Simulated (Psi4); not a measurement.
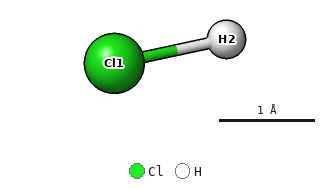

Figure 1. The structure as given in the input (ball-and-stick view, seen at an oblique angle; atoms are numbered from 1 in the order of the input).

# Geometry relaxation of HCl (part 1 of 2)

System: HCl.
Method: CAM-B3LYP/cc-pVTZ, RKS (Psi4 1.11).

The geometry comes from this level: PBE0-D4/def2-TZVP.

**Input file (clh.dat)**
```
memory 1600 mb

molecule {
  0 1
  Cl     0.546000    -0.178500     0.280800
  H     -0.546000     0.178500    -0.280800
  units angstrom
  symmetry c1
}

set {
  basis cc-pVTZ
  puream true
  scf_type pk
  dft_radial_points 15
  dft_spherical_points 26
  g_convergence gau_tight
  geom_maxiter 50
}

opt('cam-b3lyp')
print_variables()
```

Launch command:
```bash
psi4 -n 1 clh.dat clh.out
```

**What the program printed**
```
Psi4 1.11 release

gradient() will perform analytic gradient computation.

   => Loading Basis Set <=

    Name: CC-PVTZ
    Role: ORBITAL
    Keyword: BASIS

         ---------------------------------------------------------
                                   SCF
                              RKS Reference
                        1 Threads,   1525 MiB Core
         ---------------------------------------------------------

  ==> Geometry <==

    Molecular point group: c1
    Full point group: C_inf_v

    Geometry (in Angstrom), charge = 0, multiplicity = 1:

       Center              X                  Y                   Z               Mass
    ------------   -----------------  -----------------  -----------------  -----------------
         CL          -0.000000000000     0.000000000000     0.035823152977    34.968852682000
         H            0.000000000000    -0.000000000000    -1.242968292099     1.007825032230

  Running in c1 symmetry.

  Rotational constants: A = ************  B =     10.52329  C =     10.52329 [cm^-1]
  Rotational constants: A = ************  B = 315480.32967  C = 315480.32967 [MHz]
  Nuclear repulsion =    7.034776949773979

  Charge       = 0
  Multiplicity = 1
  Electrons    = 18
  Nalpha       = 9
  Nbeta        = 9

  ==> Algorithm <==

  SCF Algorithm Type is PK.
  DIIS enabled.
  MOM disabled.
  Fractional occupation disabled.
  Guess Type is SAD.
  Energy threshold   = 1.00e-08
  Density threshold  = 1.00e-08
  Integral threshold = 1.00e-12

  ==> Primary Basis <==

  Basis Set: CC-PVTZ
    Blend: CC-PVTZ
    Number of shells: 18
    Number of basis functions: 48
    Number of Cartesian functions: 54
    Spherical Harmonics?: true
    Max angular momentum: 3

  ==> DFT Potential <==

   => LibXC <=

    Version 7.1.2

   => Composite Functional: CAM-B3LYP <=

    CAM-B3LYP Hyb-GGA Exchange-Correlation Functional

    Deriv               =              1
    GGA                 =           TRUE
    Meta                =          FALSE

    Exchange Hybrid     =           TRUE
    MP2 Hybrid          =          FALSE

   => Exchange Functionals <=

    0.3500         Becke 88 [omega = 0.3300]
    0.4600   Short-range recipe for B88 functional - erf [omega = 0.3300]

   => Exact (HF) Exchange <=

    0.4600            HF,LR [omega = 0.3300]
    0.1900               HF

   => Correlation Functionals <=

    0.1900   Vosko, Wilk & Nusair (VWN5)
    0.8100   Lee, Yang & Parr

   => LibXC Density Thresholds  <==

    XC_HYB_GGA_XC_CAM_B3LYP:  1.00E-14

   => Molecular Quadrature <=

    Radial Scheme          =       TREUTLER
    Pruning Scheme         =           NONE
    Nuclear Scheme         =       TREUTLER

    Blocking Scheme        =         OCTREE
    BS radius alpha        =              1
    Pruning alpha          =              1
    Radial Points          =             15
    Spherical Points       =             26
    Total Points           =            744
    Total Blocks           =             11
    Max Points             =             94
    Max Functions          =             48
    Weights Tolerance      =       1.00E-15

  ==> Integral Setup <==

  Using in-core PK algorithm.
   Calculation information:
      Number of atoms:                   2
      Number of AO shells:              18
      Number of primitives:             68
      Number of atomic orbitals:        54
      Number of basis functions:        48

      Integral cutoff                 1.00e-12
      Number of threads:                 1

  Performing in-core PK
  Using 2076228 doubles for integral storage.
  We computed 14706 shell quartets total.
  Whereas there are 14706 unique shell quartets.

  Computing range-separated integrals for PK
  We computed 14706 wK shell quartets total.
  Whereas there are 14706 wK unique shell quartets.

  ==> DiskJK: Disk-Based J/K Matrices <==

    J tasked:                  Yes
    K tasked:                  Yes
    wK tasked:                 Yes
    Omega:               3.300E-01
    Memory [MiB]:             1143
    Schwarz Cutoff:          1E-12

  Cached 100.0% of DFT collocation blocks in 0.001 [GiB].

  Minimum eigenvalue in the overlap matrix is 3.6680908270E-03.
  Reciprocal condition number of the overlap matrix is 9.4533870142E-04.
    Using symmetric orthogonalization.

  ==> Pre-Iterations <==

  SCF Guess: Superposition of Atomic Densities via on-the-fly atomic UHF (no occupation information).

   -------------------------
    Irrep   Nso     Nmo
   -------------------------
     A         48      48
   -------------------------
    Total      48      48
   -------------------------

  ==> Iterations <==

                        Total Energy        Delta E     RMS |[F,P]|

   @RKS iter SAD:  -460.66999226043720   -4.60670e+02   0.00000e+00
   @RKS iter   1:  -460.77296515121873   -1.02973e-01   4.84365e-03 DIIS/ADIIS
   @RKS iter   2:  -460.78487099756023   -1.19058e-02   3.59702e-03 DIIS/ADIIS
   @RKS iter   3:  -460.79663272187537   -1.17617e-02   1.33473e-04 DIIS/ADIIS
   @RKS iter   4:  -460.79665938007480   -2.66582e-05   5.50004e-05 DIIS
   @RKS iter   5:  -460.79666387563054   -4.49556e-06   8.35062e-06 DIIS
   @RKS iter   6:  -460.79666399086693   -1.15236e-07   6.06815e-07 DIIS
   @RKS iter   7:  -460.79666399174283   -8.75900e-10   6.37798e-08 DIIS
   @RKS iter   8:  -460.79666399175159   -8.75389e-12   1.08689e-08 DIIS
   @RKS iter   9:  -460.79666399175176   -1.70530e-13   7.43648e-10 DIIS
  Energy and wave function converged.

  ==> Post-Iterations <==

   Electrons on quadrature grid:
      Ntotal   =   17.9924751796 ; deviation = -7.525e-03

    Orbital Energies [Eh]
    ---------------------

    Doubly Occupied:

       1A   -101.617100     2A     -9.535002     3A     -7.306384
       4A     -7.297480     5A     -7.297480     6A     -0.926701
       7A     -0.535879     8A     -0.399766     9A     -0.399766

    Virtual:

      10A      0.043819    11A      0.241632    12A      0.386764
      13A      0.391959    14A      0.391959    15A      0.426529
      16A      0.426529    17A      0.520167    18A      0.523719
      19A      0.607496    20A      0.795160    21A      0.935139
      22A      0.935139    23A      1.341435    24A      1.895490
      25A      1.940565    26A      1.940565    27A      1.958941
      28A      1.961529    29A      2.089996    30A      2.090292
      31A      2.155074    32A      2.155074    33A      2.167101
      34A      2.251215    35A      2.251215    36A      2.324411
      37A      2.324411    38A      2.472948    39A      2.950191
      40A      3.376365    41A      3.379094    42A      3.686407
      43A      3.686407    44A      4.010256    45A      4.189476
      46A      4.189476    47A      4.463229    48A      5.912239

    Final Occupation by Irrep:
              A
    DOCC [     9 ]
    NA   [     9 ]
    NB   [     9 ]

  @RKS Final Energy:  -460.79666399175176

   => Energetics <=

    Nuclear Repulsion Energy =              7.0347769497739794
    One-Electron Energy =                -649.9310844219220371
    Two-Electron Energy =                 203.9150738149562869
    DFT Exchange-Correlation Energy =     -21.8154303345600056
    Empirical Dispersion Energy =           0.0000000000000000
    VV10 Nonlocal Energy =                  0.0000000000000000
    Total Energy =                       -460.7966639917517568

Computation Completed

Properties will be evaluated at   0.000000,   0.000000,   0.000000 [a0]

Properties computed using the SCF density matrix

 Multipole Moments:

 ------------------------------------------------------------------------------------
     Multipole            Electronic (a.u.)      Nuclear  (a.u.)        Total (a.u.)
 ------------------------------------------------------------------------------------

 L = 1.  Multiply by 2.5417464519 to convert [e a0] to [Debye]
 Dipole X            :          0.0000000            0.0000000            0.0000000
 Dipole Y            :         -0.0000000           -0.0000000           -0.0000000
 Dipole Z            :          0.7257743           -1.1980385           -0.4722642
 Magnitude           :                                                    0.4722642

 ------------------------------------------------------------------------------------

	total time  =          2 seconds =       0.03 minutes

         ------------------------------------------------------------
                                   SCF GRAD
         ------------------------------------------------------------

  ==> Geometry <==

    Molecular point group: c1
    Full point group: C_inf_v

    Geometry (in Angstrom), charge = 0, multiplicity = 1:

       Center              X                  Y                   Z               Mass
    ------------   -----------------  -----------------  -----------------  -----------------
         CL          -0.000000000000     0.000000000000     0.035823152977    34.968852682000
         H            0.000000000000    -0.000000000000    -1.242968292099     1.007825032230

  Nuclear repulsion =    7.034776949773979

  ==> Basis Set <==

  Basis Set: CC-PVTZ
    Blend: CC-PVTZ
    Number of shells: 18
    Number of basis functions: 48
    Number of Cartesian functions: 54
    Spherical Harmonics?: true
    Max angular momentum: 3

  ==> DirectJKGrad: Integral-Direct SCF Gradients <==

    Gradient:                    1
    J tasked:                  Yes
    K tasked:                  Yes
    wK tasked:                 Yes
    Omega:               3.300E-01
    Integrals threads:           1
    Schwarz Cutoff:          1E-12

   => Molecular Quadrature <=

    Radial Scheme          =       TREUTLER
    Pruning Scheme         =           NONE
    Nuclear Scheme         =       TREUTLER

    Blocking Scheme        =         OCTREE
    BS radius alpha        =              1
    Pruning alpha          =              1
    Radial Points          =             15
    Spherical Points       =             26
    Total Points           =            744
    Total Blocks           =             11
    Max Points             =             94
    Max Functions          =             48
    Weights Tolerance      =       1.00E-15

  -Total Gradient:
     Atom            X                  Y                   Z
    ------   -----------------  -----------------  -----------------
       1       -0.000000000000     0.000000000000     0.002978235740
       2       -0.000000000000    -0.000000000000     0.008900657797

	total time  =          2 seconds =       0.03 minutes

    			-----------------------------------------

    			 OPTKING 3.0: for geometry optimizations

    			        with contributions from

    			-----------------------------------------

	                            ===> Fragment 1 <==

	 Z (Atomic Numbers)          Masses                          Geom
	      17.000000            34.968853         -0.00000000  0.00000000  0.06769595
	       1.000000             1.007825          0.00000000 -0.00000000 -2.34886965

	 - Coordinate -           - BOHR/RAD -       - ANG/DEG -
	 R(1,2)           =         2.416566           1.278791

	        --- Internal Coordinate Step in ANG or DEG, aJ/ANG or AJ/DEG ---
	-------------------------------------------------------------------------------
	           Coordinate      Previous         Force          Change          New
	           ----------      --------        ------          ------        ------
	               R(1,2)       1.27879        0.02440        0.00490       1.28369
	-------------------------------------------------------------------------------

	                                 ==> Convergence Check <==

	Measures of convergence in internal coordinates in au.

	Criteria marked as inactive (o), active & met (*), and active & unmet ( ).

	----------------------------------------------------------------------------------------------~
	   Step    Total Energy     Delta E     Max Force     RMS Force      Max Disp      RMS Disp   ~
	----------------------------------------------------------------------------------------------~
	  Convergence Criteria              o    1.50e-05 *    1.00e-05 *    6.00e-05 *    4.00e-05 *~
	----------------------------------------------------------------------------------------------~
	     1    -460.79666399   -4.61e+02 o    2.96e-03      2.96e-03      9.25e-03      9.25e-03    ~
	----------------------------------------------------------------------------------------------

Next Geometry in Ang
	Fragment 1 (Ang)

	   Cl  -0.0000000000   0.0000000000   0.0382719192
	    H   0.0000000000  -0.0000000000  -1.2454170583

    Structure for next step:
    Molecular point group: c1
    Full point group: C_inf_v

    Geometry (in Angstrom), charge = 0, multiplicity = 1:

    CL          -0.000000000000     0.000000000000     0.035960348962
    H            0.000000000000    -0.000000000000    -1.247728628528

gradient() will perform analytic gradient computation.

  ==> Geometry <==

    Molecular point group: c1
    Full point group: C_inf_v

    Geometry (in Angstrom), charge = 0, multiplicity = 1:

       Center              X                  Y                   Z               Mass
    ------------   -----------------  -----------------  -----------------  -----------------
         CL          -0.000000000000     0.000000000000     0.035960348962    34.968852682000
         H            0.000000000000    -0.000000000000    -1.247728628528     1.007825032230

  Running in c1 symmetry.

  Rotational constants: A = ************  B =     10.44315  C =     10.44315 [cm^-1]
  Rotational constants: A = ************  B = 313077.67952  C = 313077.67952 [MHz]
  Nuclear repulsion =    7.007937856550543

  Charge       = 0
  Multiplicity = 1
  Electrons    = 18
  Nalpha       = 9
  Nbeta        = 9

  ==> Algorithm <==

  SCF Algorithm Type is PK.
  DIIS enabled.
  MOM disabled.
  Fractional occupation disabled.
  Guess Type is READ.
  Energy threshold   = 1.00e-08
  Density threshold  = 1.00e-08
  Integral threshold = 1.00e-12

   => Loading Basis Set <=

    Name: CC-PVTZ
    Role: ORBITAL
    Keyword: BASIS

  Reading orbitals from file scr/clh.default.599892.180.npy, no projection.

  ==> DiskJK: Disk-Based J/K Matrices <==

    J tasked:                  Yes
    K tasked:                  Yes
    wK tasked:                 Yes
    Omega:               3.300E-01
    Memory [MiB]:             1143
    Schwarz Cutoff:          1E-12

  Cached 100.0% of DFT collocation blocks in 0.001 [GiB].

  Minimum eigenvalue in the overlap matrix is 3.7545774818E-03.
  Reciprocal condition number of the overlap matrix is 9.6888211395E-04.
    Using symmetric orthogonalization.

  ==> Pre-Iterations <==

  SCF Guess: Orbitals guess was supplied from a previous computation.

   -------------------------------------------------------
    Irrep   Nso     Nmo     Nalpha   Nbeta   Ndocc  Nsocc
   -------------------------------------------------------
     A         48      48       9       9       9       0
   -------------------------------------------------------
    Total      48      48       9       9       9       0
   -------------------------------------------------------

  ==> Iterations <==

                        Total Energy        Delta E     RMS |[F,P]|

   @RKS iter   0:  -460.79430845876817   -4.60794e+02   2.36701e-04
   @RKS iter   1:  -460.79669528084224   -2.38682e-03   2.96183e-05 DIIS
   @RKS iter   2:  -460.79669610580794   -8.24966e-07   1.91413e-05 DIIS
   @RKS iter   3:  -460.79669651318704   -4.07379e-07   8.63891e-07 DIIS
   @RKS iter   4:  -460.79669651405413   -8.67090e-10   4.16673e-07 DIIS
   @RKS iter   5:  -460.79669651424388   -1.89743e-10   1.09335e-07 DIIS
   @RKS iter   6:  -460.79669651425826   -1.43814e-11   5.76775e-09 DIIS
  Energy and wave function converged.

  ==> Post-Iterations <==

   Electrons on quadrature grid:
      Ntotal   =   17.9925597765 ; deviation = -7.440e-03

    Final Occupation by Irrep:
              A
    DOCC [     9 ]
    NA   [     9 ]
    NB   [     9 ]

  @RKS Final Energy:  -460.79669651425826

   => Energetics <=
```

Time and hardware: the Psi4 run behind this (2 atoms in its input) took 14 s (wall time) on one thread of Intel Xeon Platinum 8488C (Sapphire Rapids). The host was shared with other jobs, which can slow a run.
